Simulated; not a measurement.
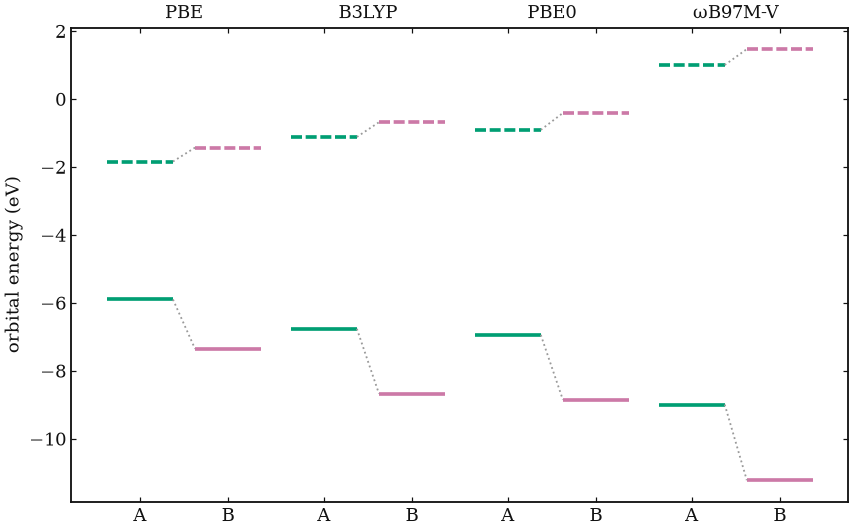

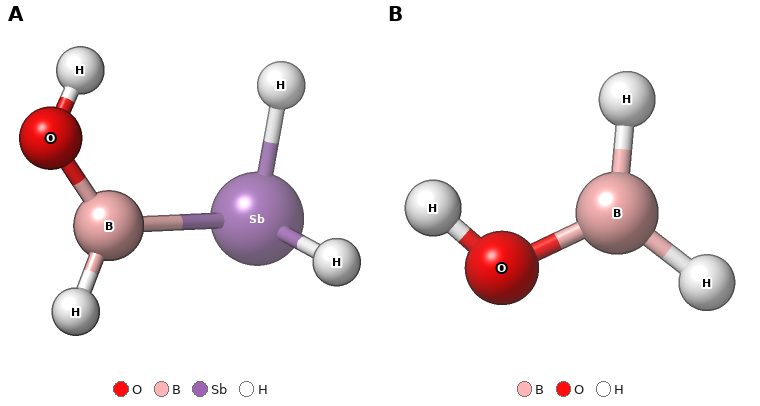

One change: A, BSbH₄O (SMILES O[BH][SbH2]), becomes B, BH₃O (SMILES BO). SbH₂ on B is replaced by H. HOMO (solid) and LUMO (dashed) computed in def2-TZVPP at PBE0-D4/def2-TZVP geometries, both minima by their frequencies, gas phase. Empty levels above zero depend strongly on the basis.

### What does the change do to HOMO and LUMO?

PBE: the HOMO falls by 1.45 eV, the LUMO rises by 0.41 eV, and the separation goes from 4.06 to 5.92 eV. B3LYP: the HOMO falls by 1.91 eV, the LUMO rises by 0.43 eV, and the separation goes from 5.65 to 7.99 eV. PBE0: the HOMO falls by 1.91 eV, the LUMO rises by 0.50 eV, and the separation goes from 6.04 to 8.44 eV. ωB97M-V: the HOMO falls by 2.23 eV, the LUMO rises by 0.47 eV, and the separation goes from 10.00 to 12.69 eV.

### Do the functionals agree on the effect?

They agree on the direction for both levels; the HOMO shift lies between −2.23 and −1.45 eV and the LUMO shift between 0.41 and 0.50 eV, while the separations themselves differ by up to 6.8 eV between functionals.

Known limits of this run: core potentials past krypton; spin-orbit coupling is left out, and with Sb it can shift these values.
